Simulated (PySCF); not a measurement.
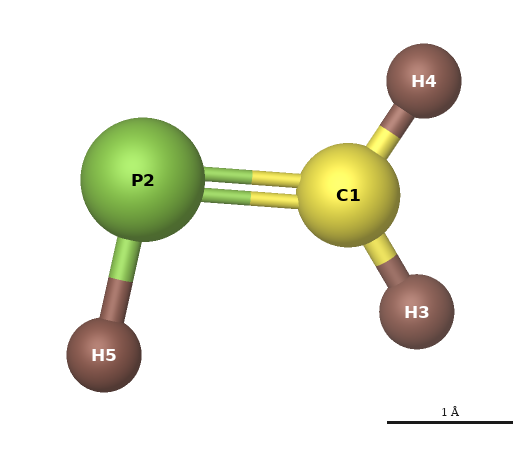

The atoms are numbered. The geometry was computed by an optimisation with PBE0-D3(BJ)/def2-SVP. No frequency run is at hand to confirm it as a minimum.

List the bonds and their lengths.

```
 bond  length (Å)   order
C1–P2       1.666  double
C1–H3       1.095  single
C1–H4       1.096  single
P2–H5       1.436  single
```

Run time: the PBE0-D3(BJ)/def2-SVP geometry optimisation behind this needed 2.7 s (wall time) on one thread of Arm Neoverse V1. Shared host.
